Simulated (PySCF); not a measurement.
## Electronic structure of C3H9ClOSi in real space

Input file:

```
{"job": {"kind": "nmr", "xc": "PBE0", "basis": "pcSseg-1"}, "charge": 0, "multiplicity": 1}
C     -1.430532     0.875808    -1.004936
C     -0.479716    -0.163624    -0.422144
C     -0.977489    -0.699063     0.915860
O      0.777248     0.446007    -0.242642
Si     2.267775    -0.111149    -0.477672
Cl     3.396339     1.447275     0.048501
H     -2.401314     0.429613    -1.200959
H     -1.024883     1.267137    -1.934386
H     -1.548188     1.698525    -0.304487
H     -0.373332    -0.998510    -1.128427
H     -0.271452    -1.424518     1.313021
H     -1.072205     0.118552     1.626024
H     -1.945260    -1.176975     0.791475
H      2.497236    -0.444975    -1.881879
H      2.581359    -1.256112     0.375083
```

Command:

```sh
OMP_NUM_THREADS=1 python probes_run.py task.json out
```

Geometry: GFN2-xTB.

Computed with PBE0/pcSseg-1, SCF density, gas phase, non-relativistic in PySCF 2.14.0.

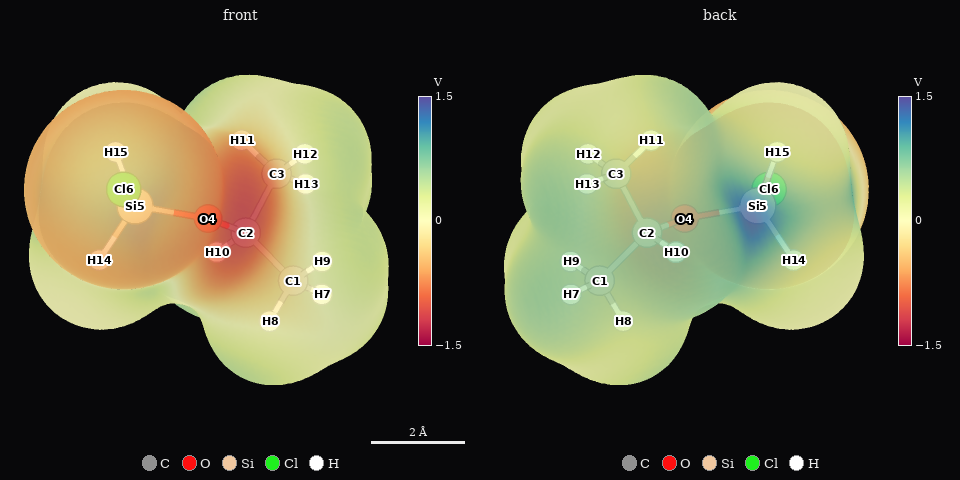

Figure 1. The electrostatic potential painted on the density surface at 0.001 e/bohr³, seen from the front and from behind; red is negative and blue positive.

Where is the surface potential most negative and most positive?

The most negative region (about −1.1 V) lies over O4, the most positive (about +1.2 V) over Si5. O4 is a likely acceptor of a hydrogen bond.

How polar is the molecule by this calculation?

Its dipole moment is 2.67 D.

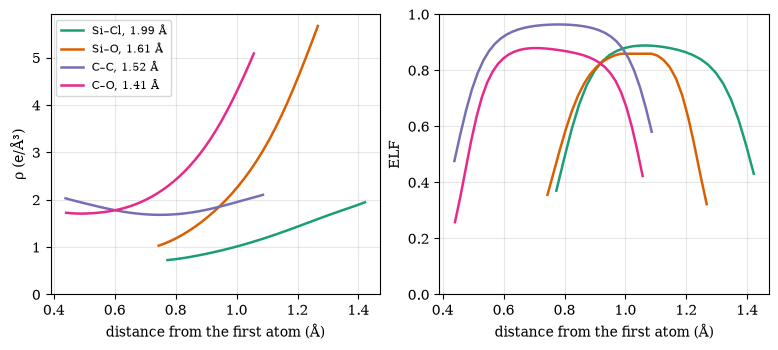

Figure 2. Electron density and electron localisation function along straight lines between neighbouring atoms. The curves leave out the atomic cores.

What kind of bonding do the profiles show?

Si–Cl (1.99 Å): ρ at the midpoint is about 1 e/Å³; the ELF peaks at about 0.90 between the atoms: a shared but strongly polarised pair.
Si–O (1.61 Å): ρ is about 1.2 e/Å³ halfway; the ELF peaks at about 0.85 between the atoms: a polar covalent bond.
C–C (1.52 Å): ρ at the midpoint is about 1.7 e/Å³; the ELF peaks at about 0.95 between the atoms: a covalent bond.
C–O (1.41 Å): ρ is about 2 e/Å³ halfway, with its minimum of 1.7 e/Å³ about 0.5 Å from C; the ELF peaks at about 0.90 between the atoms; a shared but strongly polarised pair.

The PBE0/pcSseg-1 NMR shielding run behind this (15 atoms in its input) took 55 s of wall time on one thread (processor not recorded).
